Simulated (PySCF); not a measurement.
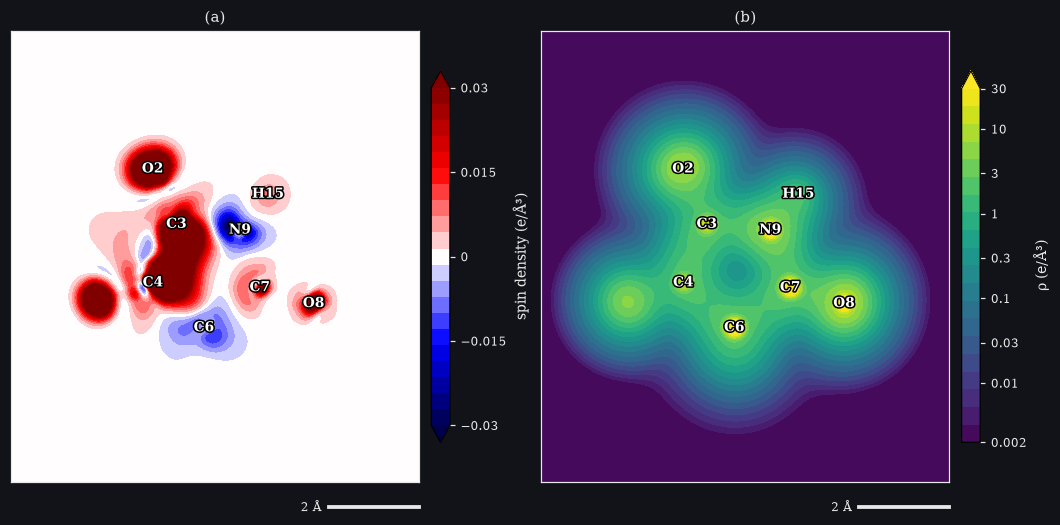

Figure 1: C₅H₆FNO₂ (SMILES COC1=C(F)C[C]([O-])N1) (charge −1, doublet). (a) spin density; (b) total electron density on the plane of atoms C6, C7 and O8.

Geometry: GFN2-xTB.

These are results of PySCF 2.14.0, density-fitted response routines, UKS B3LYP, pcH-1 on C F H N O, non-relativistic, mean-field spin-orbit, GIAO, not measurements.

```yaml
atoms:
  - { symbol: C, position_ang: [2.3217, 0.4509, 0.0645] }
  - { symbol: O, position_ang: [1.5095, 0.3778, -1.0935] }
  - { symbol: C, position_ang: [0.1811, 0.0144, -0.8549] }
  - { symbol: C, position_ang: [-0.2354, -1.1843, -0.1690] }
  - { symbol: F, position_ang: [-0.1317, -2.4098, -0.8932] }
  - { symbol: C, position_ang: [-1.6275, -0.9266, 0.3636] }
  - { symbol: C, position_ang: [-1.7170, 0.5914, 0.3536] }
  - { symbol: O, position_ang: [-2.6241, 1.3042, 0.8103] }
  - { symbol: N, position_ang: [-0.6336, 1.0395, -0.3086] }
  - { symbol: H, position_ang: [3.3348, 0.6940, -0.2638] }
  - { symbol: H, position_ang: [2.3211, -0.5097, 0.5911] }
  - { symbol: H, position_ang: [1.9645, 1.2269, 0.7546] }
  - { symbol: H, position_ang: [-2.4194, -1.3549, -0.2755] }
  - { symbol: H, position_ang: [-1.7906, -1.3241, 1.3756] }
  - { symbol: H, position_ang: [-0.4578, 2.0183, -0.4769] }
```

Interpret the plot.

The section cuts through O, C, N and H sites. C–O (1.24 Å): ρ is about 3 e/Å³ halfway. C–N (1.35 Å): the density is about 2.4 e/Å³ at the midpoint. C–C (1.44 Å): ρ is about 1.9 e/Å³ halfway. N–H (1.01 Å): the density is about 2.9 e/Å³ at the midpoint. C–O (1.40 Å): ρ is about 2.1 e/Å³ halfway, with its minimum of 1.8 e/Å³ about 0.5 Å from C. The unpaired spin (1 electron) lies mostly on C3 (about 0.4) and C4 (about 0.3), in electrons by Hirshfeld's partition.

The PySCF run behind this (15 atoms in its input) took 67 s of wall time on one thread of Arm Neoverse V2, with a peak memory of 0.98 GiB. The host was shared, so the time is rough.
